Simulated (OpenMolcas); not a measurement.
## Run report: NClO, excited-state calculation (part 2 of 4)

NClO (nitrosyl chloride); CASPT2/ANO-RCC-VDZP, DKH2 (OpenMolcas 26.06). The geometry comes from this level: GFN2-xTB.

Geometry of the input (Å):
```
O  0.9954  -0.3260  0.5127
N  0.0059  -0.5514  -0.0561
Cl -1.0013  0.8774  -0.4566
```

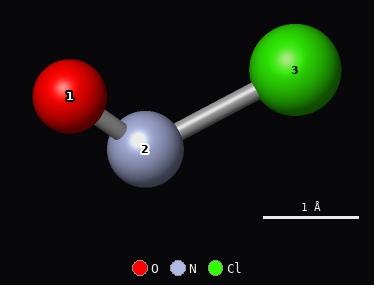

Figure 1. The structure as given in the input (ball-and-stick view, seen at a tilt; atoms are numbered from 1 in the order of the input).

Log, continued:
```
++    Natural Bond Order analysis
      ---------------------------
      Based on LoProp computed density
      -------------------------------------------------------------------------------------
      Atom A       Atom B       Bond Order
      -------------------------------------------------------------------------------------
      NBO located      0.998 non-bonded electrons on atom O1
      NBO located      0.996 non-bonded electrons on atom N2
      NBO located      0.966 non-bonded electrons on atom CL3
      NBO located      0.983 non-bonded electrons on atom CL3
      NBO located      0.999 non-bonded electrons on atom CL3
      NBO located      1.000 non-bonded electrons on atom CL3
      NBO located      1.000 non-bonded electrons on atom CL3
      NBO located      1.000 non-bonded electrons on atom CL3
      NBO located      1.000 non-bonded electrons on atom CL3
      The remaining    7.331 electrons are to be considered as diffuse
--

--

      Von Neumann Entropy (Root   2) =  1.33748

      Mulliken population analysis for root number:  2
      -----------------------------------------------

++    Molecular charges:
      ------------------

      Mulliken charges per centre
      ---------------------------

                O1      N2      CL3
      Total    8.0556  6.9705 16.9739

      N-E     -0.0556  0.0295  0.0261

      Total electronic charge=   32.000000

      Total            charge=   -0.000000
--

      Expectation values of various properties for root number:  2
      -----------------------------------------------------------

++    Molecular properties:
      ---------------------

      Charge (e):
                      =   -0.0000
      Dipole Moment (debye):
      Origin of the operator (angstrom)=   -0.2926    0.2732   -0.1316
                   X=  1.0772E-01               Y=  1.8248E-01               Z=  7.9006E-02           Total=  2.2616E-01
      Quadrupole Moment (debye*angstrom):
      Origin of the operator (angstrom)=   -0.2926    0.2732   -0.1316
                  XX= -2.3226E+01              XY= -9.3469E-01              XZ=  6.8207E-02              YY= -2.2481E+01
                  YZ= -4.0105E-01              ZZ= -2.3538E+01
      In traceless form (debye*angstrom)
                  XX= -2.1632E-01              XY= -1.4020E+00              XZ=  1.0231E-01              YY=  9.0081E-01
                  YZ= -6.0158E-01              ZZ= -6.8449E-01
--

      LoProp population analysis for root number:  2
      -----------------------------------------------

++    LoProp analysis:
      ----------------

++    Static properties:
      ------------------

      LoProp Charges per center

                   O1       N2       CL3
      Nuclear      8.0000   7.0000  17.0000
      Electronic  -8.0479  -6.9913 -16.9608

      Total       -0.0479   0.0087   0.0392
--

      Natural Bond Order analysis for root number:  2

++    Natural Bond Order analysis
      ---------------------------
      Based on LoProp computed density
      -------------------------------------------------------------------------------------
      Atom A       Atom B       Bond Order
      -------------------------------------------------------------------------------------
      NBO located      0.998 non-bonded electrons on atom O1
      NBO located      0.971 non-bonded electrons on atom O1
      NBO located      0.996 non-bonded electrons on atom N2
      NBO located      0.970 non-bonded electrons on atom CL3
      NBO located      0.999 non-bonded electrons on atom CL3
      NBO located      1.000 non-bonded electrons on atom CL3
      NBO located      1.000 non-bonded electrons on atom CL3
      NBO located      1.000 non-bonded electrons on atom CL3
      NBO located      1.000 non-bonded electrons on atom CL3
      The remaining    7.210 electrons are to be considered as diffuse
--

--

      Von Neumann Entropy (Root   3) =  1.56565

      Mulliken population analysis for root number:  3
      -----------------------------------------------

++    Molecular charges:
      ------------------

      Mulliken charges per centre
      ---------------------------

                O1      N2      CL3
      Total    8.1564  7.0315 16.8121

      N-E     -0.1564 -0.0315  0.1879

      Total electronic charge=   32.000000

      Total            charge=   -0.000000
--

      Expectation values of various properties for root number:  3
      -----------------------------------------------------------

++    Molecular properties:
      ---------------------

      Charge (e):
                      =   -0.0000
      Dipole Moment (debye):
      Origin of the operator (angstrom)=   -0.2926    0.2732   -0.1316
                   X= -1.0009E+00               Y=  1.0507E+00               Z= -4.3749E-01           Total=  1.5156E+00
      Quadrupole Moment (debye*angstrom):
      Origin of the operator (angstrom)=   -0.2926    0.2732   -0.1316
                  XX= -2.3685E+01              XY=  1.6977E-01              XZ= -1.2178E+00              YY= -2.4059E+01
                  YZ= -1.7527E-01              ZZ= -2.2085E+01
      In traceless form (debye*angstrom)
                  XX= -6.1241E-01              XY=  2.5466E-01              XZ= -1.8267E+00              YY= -1.1743E+00
                  YZ= -2.6290E-01              ZZ=  1.7867E+00
--

      LoProp population analysis for root number:  3
      -----------------------------------------------

++    LoProp analysis:
      ----------------

++    Static properties:
      ------------------

      LoProp Charges per center

                   O1       N2       CL3
      Nuclear      8.0000   7.0000  17.0000
      Electronic  -8.1555  -7.0874 -16.7571

      Total       -0.1555  -0.0874   0.2429
--

      Natural Bond Order analysis for root number:  3

++    Natural Bond Order analysis
      ---------------------------
      Based on LoProp computed density
      -------------------------------------------------------------------------------------
      Atom A       Atom B       Bond Order
      -------------------------------------------------------------------------------------
      NBO located      0.998 non-bonded electrons on atom O1
      NBO located      0.995 non-bonded electrons on atom N2
      NBO located      0.957 non-bonded electrons on atom CL3
      NBO located      0.998 non-bonded electrons on atom CL3
      NBO located      1.000 non-bonded electrons on atom CL3
      NBO located      1.000 non-bonded electrons on atom CL3
      NBO located      1.000 non-bonded electrons on atom CL3
      NBO located      1.000 non-bonded electrons on atom CL3
      The remaining    7.984 electrons are to be considered as diffuse
--

--

      Average orbitals are written to the RASORB file
      Natural orbitals for root   1 are written to the RASORB.1 file
      Natural orbitals for root   2 are written to the RASORB.2 file
      Natural orbitals for root   3 are written to the RASORB.3 file
      Spin density orbitals for root   1 are written to the SPDORB.1 file
      Spin density orbitals for root   2 are written to the SPDORB.2 file
      Spin density orbitals for root   3 are written to the SPDORB.3 file

--- Stop Module: rasscf /rc=_RC_ALL_IS_WELL_ ---
           step3.RasOrb.3 step3.rasscf.h5 step3.SpdOrb.1 step3.SpdOrb.2 step3.SpdOrb.3 xmldump
--- Module rasscf spent 1 second ---

--- Start Module: caspt2 ---

                                              &CASPT2

                       available to each process: 1.9 GB of memory, 1 thread

++    Wave function specifications:
      -----------------------------

      Number of closed shell electrons           8
      Number of electrons in active shells      10
      Max number of holes in RAS1 space          0
      Max number of electrons in RAS3 space      0
      Number of inactive orbitals                4
      Number of active orbitals                  8
      Number of secondary orbitals              27
      Spin quantum number                      0.0
      State symmetry                             1
      Number of CSFs                          1176
      Number of CASSCF root(s) available         3
      CASPT2 state passed to geometry opt.       3
      A file JOBMIX will be created
      This is a MULTI-STATE CASSCF reference
      Number of CI roots used                    3
      These are:                                 1   2   3
      Off-diagonal elements of Heff are computed
--

++    Orbital specifications:
      -----------------------

      Symmetry species                           1
                                                 a
      Frozen orbitals                            7
      Inactive orbitals                          4
      Active orbitals                            8
      Secondary orbitals                        27
      Deleted orbitals                           0
      Number of basis functions                 46
--

++    CASPT2 specifications:
      ----------------------

      Type of calculation                        MS-CASPT2
      Fock operator                              state-specific
      IPEA shift                                 0.25
      Real shift                                 0.00
      Imaginary shift                            0.20
      The input orbitals will be transformed to quasi-canonical
--

--------------------------------------------------------------------------------
 Estimated memory requirements:
  POLY3 :                   384302
  RHS:                      412018
  SIGMA :                   305296
  PRPCTL:                        0
 Available workspace:    232477822

++ CASPT2 computation for group   1

********************************************************************************
 Multi-State initialization phase begins for group   1
--------------------------------------------------------------------------------
********************************************************************************
 Compute H0 matrices for state    1
--------------------------------------------------------------------------------
--------------------------------------------------------------------------------
 H0 matrices have been computed.

********************************************************************************
  CASPT2 EQUATION SOLUTION
--------------------------------------------------------------------------------

  Total nr of CASPT2 parameters:
   Before reduction:       86330
   After  reduction:       85974

 Variance of |WF0>:       1.2839381311

 The contributions to the second order correlation energy in atomic units.
-----------------------------------------------------------------------------------------------------------------------------
  IT.      VJTU        VJTI        ATVX        AIVX        VJAI        BVAT        BJAT        BJAI        TOTAL       RNORM
-----------------------------------------------------------------------------------------------------------------------------
   1    -0.003189   -0.005062   -0.046725   -0.074418   -0.011402   -0.100466   -0.081206   -0.042127   -0.364595    0.019558
   2    -0.003268   -0.005232   -0.047328   -0.075395   -0.011550   -0.100984   -0.081581   -0.042382   -0.367720    0.002940
   3    -0.003270   -0.005237   -0.047349   -0.075427   -0.011554   -0.101000   -0.081582   -0.042383   -0.367802    0.000614
   4    -0.003270   -0.005239   -0.047337   -0.075409   -0.011551   -0.100983   -0.081569   -0.042377   -0.367734    0.000109
   5    -0.003270   -0.005239   -0.047336   -0.075408   -0.011550   -0.100982   -0.081568   -0.042377   -0.367731    0.000024
   6    -0.003270   -0.005239   -0.047337   -0.075409   -0.011551   -0.100982   -0.081569   -0.042377   -0.367733    0.000004
-----------------------------------------------------------------------------------------------------------------------------

  FINAL CASPT2 RESULT:

      Reference energy:        -590.3897106755
      E2 (Non-variational):      -0.3677329880
      Shift correction:          -0.0020091192
      E2 (Variational):          -0.3697421073
      Total energy:            -590.7594527828
      Residual norm:              0.0000009041
      Reference weight:           0.88796

      Contributions to the CASPT2 correlation energy
      Active & Virtual Only:         -0.1483191024
      One Inactive Excited:          -0.1602473674
      Two Inactive Excited:          -0.0591665183

++ Denominators, etc.
--------------------------------------------------------------------------------------------------------------
 Report on small energy denominators, large coefficients, and large energy contributions.
CASE  SYMM ACTIVE-MIX  NON-ACTIVE INDICES          DENOMINATOR     RHS VALUE       COEFFICIENT     CONTRIBUTION
VJTIP    1  Mu1.0001  In1.010 In1.010               1.80539230     -0.04878523      0.02710570     -0.00132236
ATVX     1  Mu1.0011  Se1.022                       1.38829157     -0.04546425      0.03066951     -0.00139437
BVATP    1  Mu1.0003  Se1.028 Se1.028               2.28351512      0.06975485     -0.03040644     -0.00212100
BVATP    1  Mu1.0003  Se1.029 Se1.029               2.29397227      0.07369071     -0.03181217     -0.00234426
BJATM    1  Mu1.0002  In1.011 Se1.029 Se1.028       2.31683193      0.12893925     -0.05540331     -0.00714366
BJATM    1  Mu1.0002  In1.011 Se1.030 Se1.029       2.35084104     -0.06744614      0.02840503     -0.00191581
BJATM    1  Mu1.0001  In1.011 Se1.031 Se1.027       2.34400911     -0.05936989      0.02509432     -0.00148985
BJAIP    1  Se1.028 In1.011 Se1.028 In1.011         2.34088542      0.06484254     -0.02772056     -0.00179747
BJAIP    1  Se1.029 In1.011 Se1.029 In1.011         2.35134257      0.06969127     -0.02959056     -0.00206220
--

   (Skipping property calculation,
    use PROP keyword to activate)
--

++ CASPT2 computation for group   2

********************************************************************************
 Multi-State initialization phase begins for group   2
--------------------------------------------------------------------------------
********************************************************************************
 Compute H0 matrices for state    2
--------------------------------------------------------------------------------
--------------------------------------------------------------------------------
 H0 matrices have been computed.

********************************************************************************
  CASPT2 EQUATION SOLUTION
--------------------------------------------------------------------------------

  Total nr of CASPT2 parameters:
   Before reduction:       86330
   After  reduction:       85974

 Variance of |WF0>:       1.2941129052

 The contributions to the second order correlation energy in atomic units.
-----------------------------------------------------------------------------------------------------------------------------
  IT.      VJTU        VJTI        ATVX        AIVX        VJAI        BVAT        BJAT        BJAI        TOTAL       RNORM
```

The OpenMolcas run behind this (3 atoms in its input) took 8.7 s (wall time) on one thread of Arm Neoverse V1. Launch command: `pymolcas step3.input > step3.log`. The host was shared with other jobs, which can slow a run.
